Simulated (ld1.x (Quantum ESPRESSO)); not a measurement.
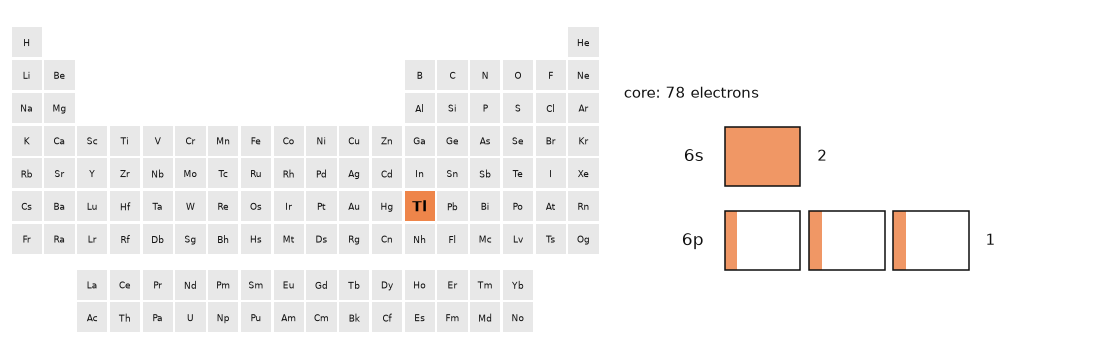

Fig. 1: Left, the place of thallium in the periodic table; right, the valence shells of the reference configuration: a box for each of the 2l + 1 orbitals, shaded by the share of the shell that is filled, with the electron count at the right. The shells are those of the unaltered input.

Tl: pseudopotential generation

System: thallium (Tl, Z = 81), core [Xe] 4f14 5d10, reference valence 6s2 6p1, valence charge 3. (This line and the method describe the unaltered input from which the odd one was made.)
Method: TM potential, PBE, scalar-relativistic, made with ld1.x (Quantum ESPRESSO) 7.5.

**Input file**
```
 &input
   title='Tl', zed=81., rel=1, dft='PBE', iswitch=3,
   config='[Xe] 4f14 5d10 6s2 6p1 6d-2',
   nld=3, rlderiv=2.55, eminld=-3.0, emaxld=5.0, deld=0.02
 /
 &inputp
   pseudotype=2, tm=.true., lloc=0,
   nlcc=.false.,
   file_pseudopw='Tl.UPF', file_wfcaegen='ae.wfc', file_wfcncgen='nc.wfc', file_beta='beta', file_chi='chi'
 /
3
6P  2  1   1.00   0.00  2.15  2.15  0.0
6D  4  2  -2.00   0.05  2.35  2.35  0.0
6S  1  0   2.00   0.00  1.90  1.90  0.0
 &test
   configts(1)='6s2 6p1'
 /
```

Hardware: 1 CPU thread, shared host.

Command:
```bash
ld1.x < Tl.in > Tl.out
```

**The program's output**
```
     Program LD1 v.7.5
     --------------------------- All-electron run ----------------------------

     Tl
     scalar relativistic calculation

     atomic number is 81.00
     dft =PBE   lsd =0 sic =0 latt =0  beta=0.20 tr2=1.0E-14
     Exchange-correlation= PBE
                           (   1   4   3   4   0   0   0)
     mesh =1281 r(mesh) = 100.03807 a.u. xmin = -7.00 dx = 0.01250
     1 Ry =  13.60569312 eV, c = 137.03599908

     n l     nl                  e(Ry)          e(Ha)          e(eV)
     1 0     1S 1( 2.00)     -6294.3326     -3147.1663    -85638.7575
     2 0     2S 1( 2.00)     -1120.6766      -560.3383    -15247.5817
     2 1     2P 1( 6.00)      -963.6756      -481.8378    -13111.4741
     3 0     3S 1( 2.00)      -267.4966      -133.7483     -3639.4772
     3 1     3P 1( 6.00)      -222.3208      -111.1604     -3024.8283
     4 0     4S 1( 2.00)       -59.7044       -29.8522      -812.3193
     4 1     4P 1( 6.00)       -44.9000       -22.4500      -610.8951
     3 2     3D 1(10.00)      -175.5770       -87.7885     -2388.8473
     5 0     5S 1( 2.00)        -9.6283        -4.8142      -131.0001
     5 1     5P 1( 6.00)        -5.5930        -2.7965       -76.0966
     4 2     4D 1(10.00)       -27.5636       -13.7818      -375.0225
     4 3     4F 1(14.00)        -8.3807        -4.1904      -114.0254
     5 2     5D 1(10.00)        -1.1382        -0.5691       -15.4857
     6 0     6S 1( 2.00)        -0.7016        -0.3508        -9.5458
     6 1     6P 1( 1.00)        -0.1742        -0.0871        -2.3703

     final scf error:  7.8E-15 reached in  26 iterations

     Etot =  -40491.900530 Ry,  -20245.950265 Ha, -550920.372580 eV

     Ekin =   45624.297902 Ry,   22812.148951 Ha,  620750.196201 eV
     Encl = -101000.877865 Ry,  -50500.438932 Ha,-1374186.949381 eV
     Eh   =   15641.308833 Ry,    7820.654417 Ha,  212810.848030 eV
     Exc  =    -756.629401 Ry,    -378.314700 Ha,  -10294.467431 eV

     normalization and overlap integrals

     s(1S/1S) =  1.000000  <r> =   0.0163  <r2> =    0.0004  r(max) =   0.0100
     s(2S/2S) =  1.000000  <r> =   0.0687  <r2> =    0.0056  r(max) =   0.0582
     s(2P/2P) =  1.000000  <r> =   0.0623  <r2> =    0.0048  r(max) =   0.0482
     s(3S/3S) =  1.000000  <r> =   0.1775  <r2> =    0.0361  r(max) =   0.1642
     s(3P/3P) =  1.000000  <r> =   0.1793  <r2> =    0.0373  r(max) =   0.1642
     s(4S/4S) =  1.000000  <r> =   0.3916  <r2> =    0.1730  r(max) =   0.3699
     s(4P/4P) =  1.000000  <r> =   0.4176  <r2> =    0.1981  r(max) =   0.3889
     s(3D/3D) =  1.000000  <r> =   0.1624  <r2> =    0.0309  r(max) =   0.1327
     s(5S/5S) =  1.000000  <r> =   0.8770  <r2> =    0.8622  r(max) =   0.8030
     s(5P/5P) =  1.000000  <r> =   1.0076  <r2> =    1.1466  r(max) =   0.9099
     s(4D/4D) =  1.000000  <r> =   0.4398  <r2> =    0.2233  r(max) =   0.3938
     s(4F/4F) =  1.000000  <r> =   0.4677  <r2> =    0.2629  r(max) =   0.3563
     s(5D/5D) =  1.000000  <r> =   1.3903  <r2> =    2.2762  r(max) =   1.1113
     s(6S/6S) =  1.000000  <r> =   2.4783  <r2> =    7.0215  r(max) =   2.0762
     s(6P/6P) =  1.000000  <r> =   3.8559  <r2> =   17.6756  r(max) =   2.9097

     ------------------------ End of All-electron run ------------------------

     --------------------- Generating NC pseudopotential ---------------------

      Generating local pot.: lloc=0, matching radius rcloc =   1.9000

      Wfc   6P  rcut= 2.129  Using Troullier-Martins method

      Wfc   6D  rcut= 2.353  Using Troullier-Martins method

     ------------------- End of pseudopotential generation -------------------

     --------------------------- All-electron run ----------------------------

     Tl
     scalar relativistic calculation

     atomic number is 81.00
     dft =PBE   lsd =0 sic =0 latt =0  beta=0.20 tr2=1.0E-14
     Exchange-correlation= PBE
                           (   1   4   3   4   0   0   0)
     mesh =1281 r(mesh) = 100.03807 a.u. xmin = -7.00 dx = 0.01250
     1 Ry =  13.60569312 eV, c = 137.03599908

     n l     nl                  e(Ry)          e(Ha)          e(eV)
     1 0     1S 1( 2.00)     -6294.3326     -3147.1663    -85638.7575
     2 0     2S 1( 2.00)     -1120.6766      -560.3383    -15247.5817
     2 1     2P 1( 6.00)      -963.6756      -481.8378    -13111.4741
     3 0     3S 1( 2.00)      -267.4966      -133.7483     -3639.4772
     3 1     3P 1( 6.00)      -222.3208      -111.1604     -3024.8283
     4 0     4S 1( 2.00)       -59.7044       -29.8522      -812.3193
     4 1     4P 1( 6.00)       -44.9000       -22.4500      -610.8951
     3 2     3D 1(10.00)      -175.5770       -87.7885     -2388.8473
     5 0     5S 1( 2.00)        -9.6283        -4.8142      -131.0001
     5 1     5P 1( 6.00)        -5.5930        -2.7965       -76.0966
     4 2     4D 1(10.00)       -27.5636       -13.7818      -375.0225
     4 3     4F 1(14.00)        -8.3807        -4.1904      -114.0254
     5 2     5D 1(10.00)        -1.1382        -0.5691       -15.4857
     6 0     6S 1( 2.00)        -0.7016        -0.3508        -9.5458
     6 1     6P 1( 1.00)        -0.1742        -0.0871        -2.3703

     final scf error:  7.8E-15 reached in  26 iterations

     Etot =  -40491.900530 Ry,  -20245.950265 Ha, -550920.372580 eV

     Ekin =   45624.297902 Ry,   22812.148951 Ha,  620750.196201 eV
     Encl = -101000.877865 Ry,  -50500.438932 Ha,-1374186.949381 eV
     Eh   =   15641.308833 Ry,    7820.654417 Ha,  212810.848030 eV
     Exc  =    -756.629401 Ry,    -378.314700 Ha,  -10294.467431 eV

     normalization and overlap integrals

     s(1S/1S) =  1.000000  <r> =   0.0163  <r2> =    0.0004  r(max) =   0.0100
     s(2S/2S) =  1.000000  <r> =   0.0687  <r2> =    0.0056  r(max) =   0.0582
     s(2P/2P) =  1.000000  <r> =   0.0623  <r2> =    0.0048  r(max) =   0.0482
     s(3S/3S) =  1.000000  <r> =   0.1775  <r2> =    0.0361  r(max) =   0.1642
     s(3P/3P) =  1.000000  <r> =   0.1793  <r2> =    0.0373  r(max) =   0.1642
     s(4S/4S) =  1.000000  <r> =   0.3916  <r2> =    0.1730  r(max) =   0.3699
     s(4P/4P) =  1.000000  <r> =   0.4176  <r2> =    0.1981  r(max) =   0.3889
     s(3D/3D) =  1.000000  <r> =   0.1624  <r2> =    0.0309  r(max) =   0.1327
     s(5S/5S) =  1.000000  <r> =   0.8770  <r2> =    0.8622  r(max) =   0.8030
     s(5P/5P) =  1.000000  <r> =   1.0076  <r2> =    1.1466  r(max) =   0.9099
     s(4D/4D) =  1.000000  <r> =   0.4398  <r2> =    0.2233  r(max) =   0.3938
     s(4F/4F) =  1.000000  <r> =   0.4677  <r2> =    0.2629  r(max) =   0.3563
     s(5D/5D) =  1.000000  <r> =   1.3903  <r2> =    2.2762  r(max) =   1.1113
     s(6S/6S) =  1.000000  <r> =   2.4783  <r2> =    7.0215  r(max) =   2.0762
     s(6P/6P) =  1.000000  <r> =   3.8559  <r2> =   17.6756  r(max) =   2.9097

     ------------------------ End of All-electron run ------------------------

     Computing logarithmic derivative in   2.55185
     Computing logarithmic derivative in   2.55185
     Computing the partial wave expansion
       no projector for channel:   0
     R is outside the sphere for l=    1 j= 0.00
     R is outside the sphere for l=    2 j= 0.00

     ---------------------- Testing the pseudopotential ----------------------

     Tl
     scalar relativistic calculation

     atomic number is 81.00   valence charge is  3.00
     dft =PBE   lsd =0 sic =0 latt =0  beta=0.20 tr2=1.0E-14
     mesh =1281 r(mesh) = 100.03807 xmin = -7.00 dx = 0.01250

     n l     nl             e AE (Ry)        e PS (Ry)    De AE-PS (Ry)
     1 0     6S   1( 2.00)       -0.70160       -0.70161        0.00000
     2 1     6P   1( 1.00)       -0.17421       -0.17421       -0.00000

     eps = 3.6E-15  iter = 24

     Etot =  -40491.900530 Ry,  -20245.950265 Ha, -550920.372580 eV
     Etotps =    -4.043114 Ry,      -2.021557 Ha,     -55.009363 eV

     Ekin =       1.334187 Ry,       0.667093 Ha,      18.152534 eV
     Encl =      -7.065420 Ry,      -3.532710 Ha,     -96.129938 eV
     Ehrt =       2.805627 Ry,       1.402813 Ha,      38.172495 eV
     Ecxc =      -1.183037 Ry,      -0.591519 Ha,     -16.096044 eV
     Epseu=       0.065531 Ry,       0.032765 Ha,       0.891591 eV

     ---------------------- End of pseudopotential test ----------------------
```

**Outcome**

- outcome: generated
- wall time: 0.6 s

**What is odd here**

One thing in this input was made odd on purpose: pseudo principal number of 6D raised by one. The program ran to the end. The all-electron atom is untouched: its total energy equals that from the unaltered input (−40491.9005 Ry). The pseudo-atom's energy and levels in the reference configuration are also those from the unaltered input, so the oddity leaves no trace there. The pseudo-atom meets the occupied all-electron levels that the test lists within 0.00001 Ry. No test for ghost states or cutoffs was run on this potential, so its soundness isn't shown.
